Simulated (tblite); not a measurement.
Run report: C$_{4}$H$_{6}$F$_{2}$O, molecular dynamics (part 1 of 3)

System: C$_{4}$H$_{6}$F$_{2}$O.
Method: GFN2-xTB Langevin dynamics, gas phase (tblite 0.8.0).

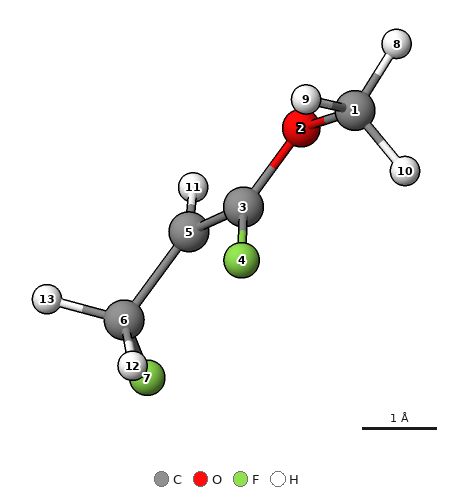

Fig. 1: The input geometry (ball-and-stick view, seen at a tilt; atoms are numbered from 1 in the order of the input). Bond lengths as drawn: C–C 1.33 to 1.49 Å, C–F 1.35 to 1.38 Å, C–H 1.08 to 1.10 Å and C–O 1.33 to 1.42 Å.

### Summary

- outcome: finished
- mean temperature over the second half: 222 K
- trajectory: 41 frames kept, 1000 fs
- hardware: 1 CPU thread, shared host
- wall time: 22 s
- peak memory: 0.18 GiB

### The input
```
{"job": {"kind": "md", "xc": "GFN2-xTB", "basis": "xTB", "temperature": 200, "steps": 2000, "every": 50}, "charge": 0, "multiplicity": 1}
C     -2.485889    -0.059935     0.288502
O     -1.224441     0.489691     0.633539
C     -0.146410     0.034048    -0.008292
F     -0.402601    -0.895932    -0.953623
C      1.090073     0.464602     0.209505
C      2.292432    -0.044159    -0.512941
F      3.235843    -0.495798     0.385908
H     -3.205103     0.444719     0.929009
H     -2.726236     0.129118    -0.760901
H     -2.511979    -1.136314     0.475936
H      1.246494     1.202188     0.977228
H      2.051548    -0.885734    -1.168484
H      2.781880     0.753993    -1.084951
```

The first line tells a small driver script what to run in tblite; the rest is the geometry in Å.

Launched with:
```bash
OMP_NUM_THREADS=1 python <driver script> task.json out
```

### Output
```
t/fs     T/K      E/eV
    0.0   166.7   -683.75136
   25.0   111.2   -683.62995
   50.0   129.2   -683.57073
   75.0   130.5   -683.59805
  100.0    97.1   -683.53029
  125.0   155.6   -683.52970
  150.0   141.0   -683.55687
  175.0   158.5   -683.49618
  200.0   153.4   -683.46724
  225.0   184.2   -683.43647
  250.0   129.8   -683.36271
  275.0   162.5   -683.38688
  300.0   178.9   -683.42070
  325.0   220.1   -683.51915
  350.0   167.1   -683.46058
  375.0   162.3   -683.36535
  400.0   256.8   -683.41512
  425.0   265.3   -683.40698
  450.0   277.7   -683.31799
  475.0   225.5   -683.22630
  500.0   296.7   -683.30956
  525.0   250.1   -683.35026
  550.0   284.9   -683.37699
  575.0   274.6   -683.37082
  600.0   238.4   -683.36491
  625.0   225.7   -683.41605
  650.0   208.7   -683.38504
  675.0   182.2   -683.39182
  700.0   176.4   -683.36039
  725.0   144.7   -683.28670
  750.0   202.5   -683.34168
  775.0   240.7   -683.35529
  800.0   287.3   -683.39790
  825.0   222.0   -683.35537
  850.0   164.7   -683.31581
  875.0   185.8   -683.33990
  900.0   180.4   -683.38760
  925.0   210.9   -683.37546
  950.0   220.1   -683.34043
  975.0   242.1   -683.40238
 1000.0   224.5   -683.34572
```

### Trajectory as extended XYZ (Å, eV, eV/Å), 41 frames, from step=0 to step=40
```
13
Properties=species:S:1:pos:R:3:forces:R:3 step=0 time_fs=0.0 energy=-683.75136 temperature=166.7
C    -2.4859   -0.0599    0.2885    0.0061   0.0008   0.0001
O    -1.2244    0.4897    0.6335    0.0084   0.0015  -0.0010
C    -0.1464    0.0340   -0.0083    0.0041  -0.0016   0.0000
F    -0.4026   -0.8959   -0.9536   -0.0049  -0.0012  -0.0006
C     1.0901    0.4646    0.2095    0.0009   0.0037   0.0048
C     2.2924   -0.0442   -0.5129   -0.0048   0.0002  -0.0005
F     3.2358   -0.4958    0.3859   -0.0016  -0.0029  -0.0033
H    -3.2051    0.4447    0.9290   -0.0016  -0.0059  -0.0028
H    -2.7262    0.1291   -0.7609    0.0025   0.0007  -0.0023
H    -2.5120   -1.1363    0.4759   -0.0024  -0.0024   0.0009
H     1.2465    1.2022    0.9772   -0.0004   0.0095   0.0028
H     2.0515   -0.8857   -1.1685   -0.0085  -0.0008  -0.0003
H     2.7819    0.7540   -1.0850    0.0021  -0.0016   0.0023
13
Properties=species:S:1:pos:R:3:forces:R:3 step=1 time_fs=25.0 energy=-683.62995 temperature=111.2
C    -2.4643   -0.1205    0.2269    0.1045  -0.5716  -0.6475
O    -1.2600    0.5224    0.6444   -0.1169  -0.5194  -0.5480
C    -0.1607    0.0833    0.0182    0.0682  -0.0939   0.1229
F    -0.3954   -0.8890   -0.9114    0.1816   0.4406   0.2743
C     1.0786    0.5157    0.2366   -0.1233  -1.0221  -1.0893
C     2.2411   -0.0279   -0.5369    0.6562  -0.0142   1.1722
F     3.2016   -0.5441    0.3750   -0.6265   0.3047  -0.6301
H    -3.2411    0.2821    0.8499   -0.3254   0.2973   0.0930
H    -2.6727    0.0587   -0.8710    0.1681  -0.0970   1.1082
H    -2.4208   -1.2243    0.4051    0.0749   0.7099  -0.1798
H     1.3170    1.2252    0.9692   -0.0331   0.7259   0.7160
H     1.9949   -0.8403   -1.1995   -0.1707  -0.3042  -0.2233
H     2.7617    0.7691   -1.0612    0.1425   0.1438  -0.1686
13
Properties=species:S:1:pos:R:3:forces:R:3 step=2 time_fs=50.0 energy=-683.57073 temperature=129.2
C    -2.5291   -0.1380    0.2960    0.6461   0.6806  -0.9234
O    -1.2980    0.5681    0.6352   -0.7990  -0.8980  -0.4817
C    -0.1850    0.0919    0.0548   -0.6592   0.6396   0.2522
F    -0.3977   -0.8685   -0.8602   -0.0141  -0.2157   0.0069
C     1.0249    0.5827    0.2494    1.2723   0.4639   0.3047
C     2.1942   -0.0090   -0.4891    0.2626   0.6654  -0.8357
F     3.1519   -0.5280    0.3279    0.3840   0.1876   0.6550
H    -3.2847    0.2503    0.9532   -0.2341   0.3229   0.1090
H    -2.8003    0.0140   -0.7916    0.2616   0.0728   1.0647
H    -2.4388   -1.1994    0.4571    0.2132  -0.4206   0.1381
H     1.2635    1.4228    0.9388   -0.5223  -0.9703  -0.5897
H     1.9423   -0.8592   -1.1169   -0.4929  -0.0304  -0.2891
H     2.7012    0.7687   -1.1337   -0.3181  -0.4979   0.5890
13
Properties=species:S:1:pos:R:3:forces:R:3 step=3 time_fs=75.0 energy=-683.59805 temperature=130.5
C    -2.5472   -0.1518    0.3992    0.0228   1.0447   0.4178
O    -1.3168    0.5710    0.5939   -0.9051  -0.3769   0.1766
C    -0.2335    0.0885   -0.0048    0.2834   1.0538   1.0412
F    -0.4344   -0.8970   -0.8419   -0.2985  -1.0580  -1.0040
C     0.9756    0.5791    0.2110    1.3214  -0.6287  -0.6052
C     2.1840    0.0354   -0.5254   -0.0656   0.2079  -0.8019
F     3.1192   -0.5052    0.3058    0.3244   0.1457   0.6813
H    -3.2562    0.2671    1.1321    0.3386  -0.1763  -0.2945
H    -2.9131    0.0161   -0.6012   -0.2187   0.1853  -0.4504
H    -2.4478   -1.2089    0.5333    0.2563  -0.6244   0.3088
H     1.2079    1.3376    0.9263   -0.3062   0.1842   0.1385
H     1.9997   -0.7960   -1.2246   -0.5662   0.3058   0.0264
H     2.6943    0.8476   -1.0952   -0.1866  -0.2632   0.3656
13
Properties=species:S:1:pos:R:3:forces:R:3 step=4 time_fs=100.0 energy=-683.53029 temperature=97.1
C    -2.5225   -0.1446    0.5015    0.0946   0.1502   1.2264
O    -1.3045    0.5622    0.6078   -0.0550  -0.3275   0.1080
C    -0.2480    0.0626   -0.0180    1.0073   0.4579   0.2415
F    -0.5158   -0.9368   -0.8857    0.2073   0.1933   0.0872
C     0.9843    0.5485    0.1812    0.4085  -0.4615  -1.2624
C     2.2104    0.1408   -0.6064   -0.5807  -1.9247   0.5630
F     3.1142   -0.4678    0.2904   -0.2642   0.4797  -0.5269
H    -3.1670    0.4099    1.1561   -0.5940   0.3134   0.2111
H    -2.8940   -0.1562   -0.4784   -0.5165   0.1502  -1.5309
H    -2.5192   -1.1682    0.8580    0.5399  -0.3279   0.1784
H     1.2419    1.3399    0.8520   -0.5940   0.1069   0.3805
H     2.0323   -0.6409   -1.3835   -0.1491   0.4342   0.4794
H     2.7026    0.9695   -1.0584    0.4959   0.7559  -0.1555
13
Properties=species:S:1:pos:R:3:forces:R:3 step=5 time_fs=125.0 energy=-683.52970 temperature=155.6
C    -2.4769   -0.1505    0.6384   -0.1657  -1.0910   1.0255
O    -1.2715    0.5532    0.6771    0.1307  -0.2921  -0.3325
C    -0.2666    0.0390   -0.0398    0.9578   1.0067   0.6306
F    -0.5706   -0.9525   -0.8834    0.0812  -0.0030  -0.0114
C     0.9516    0.5694    0.0951    1.2589   0.3711  -0.4937
C     2.2064    0.1630   -0.6609   -1.0144  -1.5527   0.8273
F     3.0655   -0.4926    0.2488   -0.2982   0.5465  -0.6104
H    -3.1548    0.4408    1.2053   -0.6792   0.5496   0.4473
H    -2.8705   -0.2991   -0.3426   -0.1226  -0.0662  -0.8467
H    -2.4153   -1.1464    1.1509    0.1933   0.5426  -0.3910
H     1.2022    1.3921    0.7816   -0.8369  -0.6241  -0.2084
H     1.9699   -0.5870   -1.4260    0.0916   0.0378   0.0119
H     2.7334    0.9859   -1.0931    0.4034   0.5747  -0.0486
13
Properties=species:S:1:pos:R:3:forces:R:3 step=6 time_fs=150.0 energy=-683.55687 temperature=141.0
C    -2.4979   -0.1610    0.7523   -1.0721   0.6248   0.0262
O    -1.2699    0.5667    0.6909   -0.1100  -0.2330  -0.2696
C    -0.2424    0.0708   -0.0481   -0.9973   0.5746   0.8549
F    -0.5951   -0.9281   -0.8451    0.0684  -0.5190  -0.4186
C     0.9641    0.6038   -0.0090    1.1500  -0.0955   0.0841
C     2.2026    0.0640   -0.6724   -1.0858  -0.1178  -0.9321
F     3.0389   -0.5238    0.2229    0.3074   0.0494   0.3550
H    -3.2482    0.4636    1.3446    1.1122  -0.4561  -0.8713
H    -2.9401   -0.3806   -0.2589    0.5182   0.2445   0.8150
H    -2.3899   -1.0838    1.3179    0.2202  -0.2282  -0.1175
H     1.1904    1.3852    0.6799   -0.3256   0.3730   0.3553
H     1.8960   -0.7154   -1.3746    0.1391  -0.2020  -0.1805
H     2.7477    0.8397   -1.2268    0.0752  -0.0145   0.2990
13
Properties=species:S:1:pos:R:3:forces:R:3 step=7 time_fs=175.0 energy=-683.49618 temperature=158.5
C    -2.5102   -0.1598    0.7666   -0.7702  -0.0984  -1.2001
O    -1.3235    0.6373    0.6575   -0.1438  -0.1980  -0.0403
C    -0.2802    0.1051   -0.0395   -0.5940   0.8557   1.1585
F    -0.5839   -0.9033   -0.8362   -0.3867  -0.7428  -0.5208
C     0.9633    0.5545    0.0400   -0.3599   0.2711   0.4906
C     2.1049   -0.0520   -0.6684   -0.2708   0.0956  -1.1452
F     3.0240   -0.5059    0.2338    0.1696  -0.2888  -0.0786
H    -3.3293    0.2473    1.3988    1.0301   0.5632  -0.4210
H    -2.9472   -0.3233   -0.2695    0.4023   0.0934   1.0094
H    -2.2868   -1.1140    1.2111    0.3013  -0.5914   0.0332
H     1.2085    1.3716    0.6929   -0.1817   0.0611   0.1496
H     1.7516   -0.8725   -1.3450    0.5884   0.3350   0.5816
H     2.5866    0.7475   -1.2594    0.2154  -0.3558  -0.0168
13
Properties=species:S:1:pos:R:3:forces:R:3 step=8 time_fs=200.0 energy=-683.46724 temperature=153.4
C    -2.5554   -0.0968    0.7456    1.0811  -2.0293  -0.7528
O    -1.3735    0.6595    0.5991    0.1968   0.6828   0.5144
C    -0.2950    0.0987    0.0487    0.5678   0.4371  -0.1556
F    -0.6127   -0.9246   -0.7871    0.1640  -0.0375   0.1409
C     0.9775    0.5548    0.1290   -1.9129  -0.3334   0.6060
C     2.0425   -0.1429   -0.6404    0.5146   0.8847   0.7398
F     3.0673   -0.5642    0.2339   -0.7284  -0.0247  -0.7534
H    -3.2892    0.3572    1.3183   -0.9184   1.5926   1.0601
H    -2.9927   -0.3307   -0.2188   -0.0309  -0.1171  -0.4061
H    -2.3504   -1.0506    1.2686    0.1576   0.0988  -0.2715
H     1.1593    1.3868    0.8211    0.1292  -0.5890  -0.5471
H     1.5915   -0.9798   -1.1750    0.5855  -0.1287   0.0263
H     2.5047    0.6146   -1.2898    0.1940  -0.4363  -0.2010
13
Properties=species:S:1:pos:R:3:forces:R:3 step=9 time_fs=225.0 energy=-683.43647 temperature=184.2
C    -2.5739   -0.0479    0.6735   -1.7986  -0.7591   1.6404
O    -1.4179    0.7219    0.6176    0.5511  -0.0928   0.1261
C    -0.3508    0.1210    0.1052   -0.1554  -1.4114  -0.6818
F    -0.6388   -1.0091   -0.6524   -0.2274   0.6755   0.2299
C     0.9273    0.4250    0.2195    0.3473  -0.2628  -0.4636
C     2.0158   -0.2208   -0.6309    0.1292   1.7679   1.6128
F     3.0728   -0.6638    0.1692   -0.5903   0.3344  -0.6122
H    -3.3908    0.5755    1.1237    0.8372  -0.2869  -0.3171
H    -2.9240   -0.3886   -0.2758   -0.0956  -0.0137  -0.9889
H    -2.5316   -1.0005    1.2990    0.4950   1.1047  -0.3655
H     1.1490    1.2214    0.8704    0.5283   0.7430   0.4317
H     1.6020   -1.0363   -1.1389   -0.2741  -1.3096  -0.8256
H     2.3823    0.5705   -1.3145    0.2532  -0.4892   0.2136
13
Properties=species:S:1:pos:R:3:forces:R:3 step=10 time_fs=250.0 energy=-683.36271 temperature=129.8
C    -2.5992   -0.0085    0.6812   -1.8471   0.4028   1.3322
O    -1.3871    0.7029    0.6392   -0.5929   0.0593   0.5364
C    -0.3499    0.0731    0.1740   -0.4484  -2.1498  -1.4051
F    -0.6955   -1.0631   -0.5582    0.0226   0.3995   0.1957
C     0.9178    0.3668    0.2124    1.2417   1.9771   1.5405
C     2.0018   -0.2683   -0.5989   -1.0192   0.7657  -0.2061
F     3.0514   -0.7034    0.1256    0.4994  -0.1262   0.4302
H    -3.3287    0.7777    1.0239    0.4410  -0.7419  -0.4993
H    -2.9339   -0.4746   -0.2354    0.1829   0.3999  -0.6500
H    -2.7050   -0.8483    1.4101    0.8213   0.5921  -0.0069
H     1.1321    1.2631    0.8546    0.1624  -0.9438  -0.7704
H     1.5581   -1.1249   -1.1080    0.3052  -0.0314  -0.3460
H     2.3482    0.5477   -1.2626    0.2311  -0.6033  -0.1513
13
Properties=species:S:1:pos:R:3:forces:R:3 step=11 time_fs=275.0 energy=-683.38688 temperature=162.5
C    -2.6784   -0.0059    0.7221    0.5434  -0.6496  -0.2846
O    -1.3593    0.6459    0.7063   -2.4954   0.0019   0.3178
C    -0.3769    0.0009    0.1513    1.3553  -1.1144  -0.6077
F    -0.7747   -1.1274   -0.5313    0.4792   0.4635   0.0979
C     0.9194    0.3547    0.2097   -1.7833  -0.1952   0.3788
C     1.9779   -0.2880   -0.5836   -0.7274  -1.0931  -0.3990
F     3.0492   -0.7201    0.1311    0.5158   0.1483   0.5239
H    -3.4736    0.6916    0.8938    0.0998   0.7923  -0.0923
H    -2.9408   -0.6400   -0.1457    0.5333   0.8159  -0.2402
H    -2.7427   -0.7341    1.5108    0.4016  -0.2205   0.8948
H     1.0993    1.2182    0.8051    0.3749   0.4019   0.1892
H     1.5579   -1.2310   -1.0198    0.3152   0.7636  -0.2392
H     2.3243    0.4494   -1.2976    0.3878  -0.1147  -0.5394
13
Properties=species:S:1:pos:R:3:forces:R:3 step=12 time_fs=300.0 energy=-683.42070 temperature=178.9
C    -2.7392    0.0031    0.8320    1.3534  -0.6152  -0.9517
O    -1.4033    0.6247    0.7131   -2.0474  -0.3400   0.3482
C    -0.4209   -0.0907    0.1963   -0.8628  -0.0549  -0.3673
F    -0.7547   -1.1500   -0.5432   -0.6001  -0.6358  -0.2922
C     0.8255    0.2867    0.2277    1.8987  -0.0161  -0.8124
C     1.9187   -0.3006   -0.6519   -0.4926  -1.5089   1.9351
F     2.9981   -0.7181    0.1627   -0.6274   0.1943  -0.5208
H    -3.5255    0.7133    0.9542    0.0245   0.8401  -0.1272
H    -2.9565   -0.6620   -0.0232    0.1609   0.5474  -0.0191
H    -2.7426   -0.6438    1.6740    0.1434  -0.5193   1.0697
H     1.0532    1.1391    0.8094    0.3864   0.5489   0.3890
H     1.5870   -1.2118   -1.2011    0.1530   0.6079   0.3191
H     2.3201    0.4382   -1.2805    0.5100   0.9514  -0.9705
```

Hardware: one thread of Intel Xeon at 2.5 GHz. The machine was shared with other jobs.
